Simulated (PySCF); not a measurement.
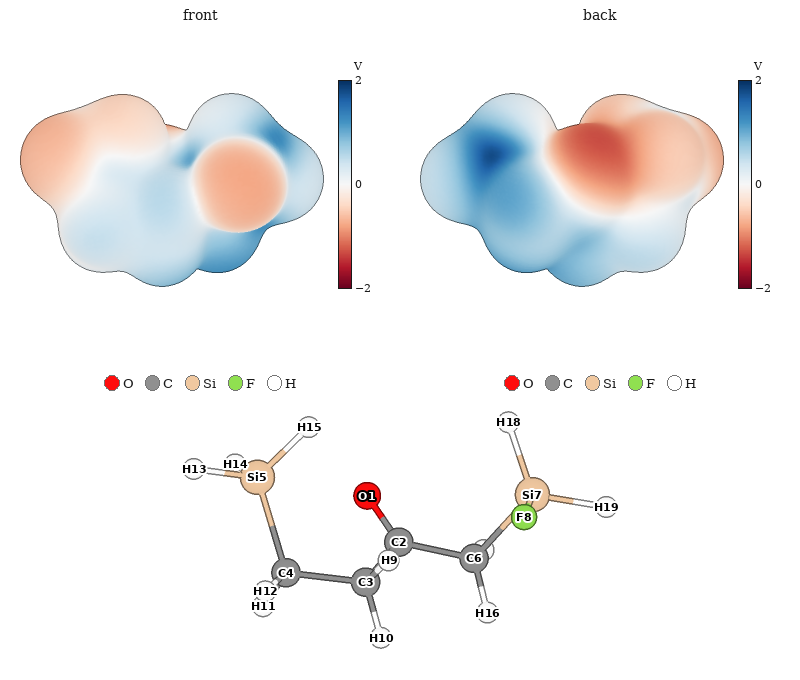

The picture shows: C$_{4}$H$_{11}$FOSi$_{2}$. The electrostatic potential painted on the density surface at 0.001 e/bohr³, seen from the front and from behind; the colour scale runs from red (negative) to blue (positive). The bare structure is drawn below in the same view.

Geometry: GFN2-xTB.

All numbers below come from PBE0/pcSseg-1, SCF density, gas phase, non-relativistic (PySCF).

```xyz
19

O    -0.1729    1.1495   -0.7226
C     0.3990    0.1131   -0.4606
C    -0.3493   -1.0810    0.0587
C    -1.8426   -0.9470   -0.1964
Si   -2.5147    0.8024    0.1886
C     1.8844   -0.0011   -0.5437
Si    2.6328    0.6572    1.0880
F     2.2245   -0.4160    2.2192
H    -0.1526   -1.1153    1.1356
H     0.0603   -1.9991   -0.3710
H    -2.0435   -1.1797   -1.2429
H    -2.3699   -1.6942    0.3951
H    -3.8734    0.5530    0.7157
H    -2.6866    1.6284   -0.9986
H    -1.7810    1.4281    1.2889
H     2.1971   -1.0308   -0.7085
H     2.2488    0.6182   -1.3617
H     2.0450    1.9119    1.5130
H     4.0848    0.6117    1.0262
```

Question: Where is the surface potential most negative and most positive?

Answer: The most negative region (about −1.3 V, or −30 kcal/mol for a unit charge) lies over O1, the most positive (about +1.6 V, or +37 kcal/mol for a unit charge) over Si7. O1 is a likely acceptor of a hydrogen bond.

Question: What dipole moment does the calculation give?

Answer: Its dipole moment is 3.76 D.

Run time: the PBE0/pcSseg-1 NMR shielding run behind this (19 atoms in its input) took 82 s (wall time) on one thread of Arm Neoverse N1, with a peak memory of 0.93 GiB. The host was shared, so the time is rough.
